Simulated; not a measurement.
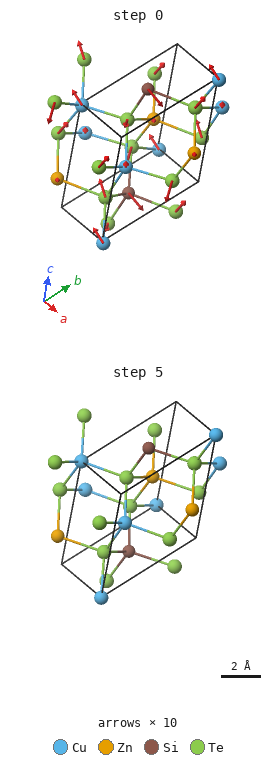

The structure of a crystal of ZnCu2SiTe4 (built on the kesterite type) before (top) and after (bottom) a relaxation, at one scale. The red arrows give the displacements (the part carried along by the change of the cell is left out), 10 times their true length.

The picture is a ball-and-stick view of the cell of the calculation, reduced to other axes, seen slightly off an axis. Lengths and directions refer to the drawn axes.

Case: shaken.

The calculation used DFT, PBEsol, plane waves, PAW. Set-up: plane-wave cutoff 420 eV; k-point mesh 4 × 4 × 4; occupations fermi dirac; smearing width 0.05 eV; no spin polarisation; cell and atoms relaxed; force threshold 0.01 eV/Å; at most 120 steps.

Summarise the run.

Answer. The atom that moves furthest relative to the cell is a Te atom (0.13 Å along [1 −1 −3]). Largest moves by element: Te 0.13 Å, Si 0.12 Å, Cu 0.10 Å, Zn 0.03 Å. Cell: a 5.929 → 5.935 Å (+0.1 %), b 5.999 → 5.935 Å (−1.1 %), c 7.223 → 7.234 Å (+0.1 %), β 66.8° → 65.8°, γ 89.5° → 90.0°. Volume −2.1 %. Some distances before and after: Te–Zn 2.752 → 2.614 Å, Si–Te 2.680 → 2.558 Å, Te–Zn 2.496 → 2.614 Å, Cu–Te 2.661 → 2.558 Å. Bond angles that change, for instance: Te–Si–Te 104.1° → 110.3°, Te–Cu–Te 105.2° → 110.3°, Te–Si–Te 115.3° → 110.3°. The space group (tolerance 0.01 Å) goes from P1 (No. 1) to I-4 (No. 82). After 4 accepted moves (5 points after the start) the energy has fallen by 31.4 meV per atom. The largest force component goes from 0.76 to 0.003 eV/Å. The pressure goes from −0.87 to 0.01 GPa. The SCF was repeated once at an unchanged geometry on a basis and grid sized afresh for the cell, which shifted the energy by 0.1 meV per atom at most.

The PBEsol relaxation behind this (8 atoms in its input) needed 41 s of wall time on 4 threads of Intel Xeon 6975P-C (Granite Rapids), with a peak memory of 1 GiB. Command: `dft run input.yaml --threads 4 --pin off --max-ram 4608MiB --backend cpu --events-out ev --progress --plain --runs-dir out`. The host was shared, and the program was a development build.
